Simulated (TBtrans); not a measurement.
# Nine atomic layers of AlSb(001), Sb-terminated, between W(100) leads: one junction, two ways to compute it

The conductance of nine atomic layers of AlSb(001), Sb-terminated, between W(100) leads, counted for one cell of the surface net, at zero bias, for electrons of each energy, on one geometry (PBE, SIESTA), by DZP basis; SZP basis. SZ, SZP and DZP are atomic-orbital bases of growing size. To fit on one net, parts of the stack are strained in the plane by up to 2.1 %. Spin–orbit coupling is left out. Both spins are treated alike.

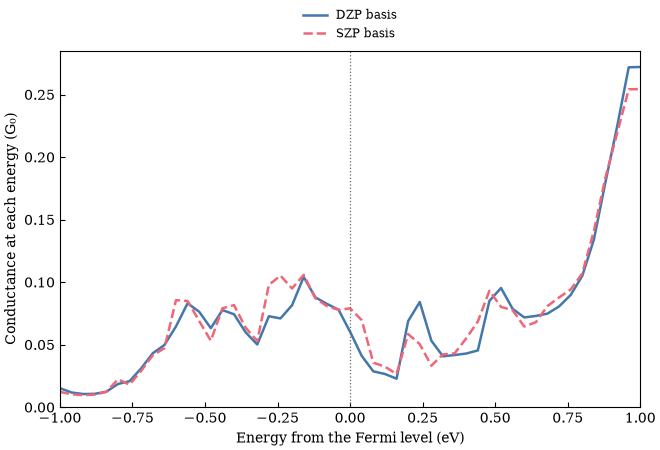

| run | conductance at the Fermi level (G₀ = 2e²/h) |
| --- | --- |
| DZP basis | 0.0602 |
| SZP basis | 0.0790 |

At the Fermi level the largest conductance, 0.0790 G₀ (SZP basis), is 1.3 times the smallest, 0.0602 G₀ (DZP basis). Over the whole window the curves differ from the first one by 0.01 (root mean square). The largest difference from the first one anywhere in the window is 0.034 G₀. Peaks and dips narrower than the step between energies can be missed or misdrawn. PBE makes the gap of a semiconductor too small, which as a rule lets too much through.

Measured cost of this study's runs, whether or not they are used above (TBtrans, transmission, PBE, Al4Sb5W26, 35 atoms, k-mesh 6×6×2, transverse mesh 12×12), all on 4 MPI ranks of Arm Neoverse V1, shared host:

| basis | wall time |
| --- | --- |
| DZP | 6.2 min |
| SZP | 2.1 min |

Each time is that of one step. Some steps read the files of earlier runs, which need not all be listed here.
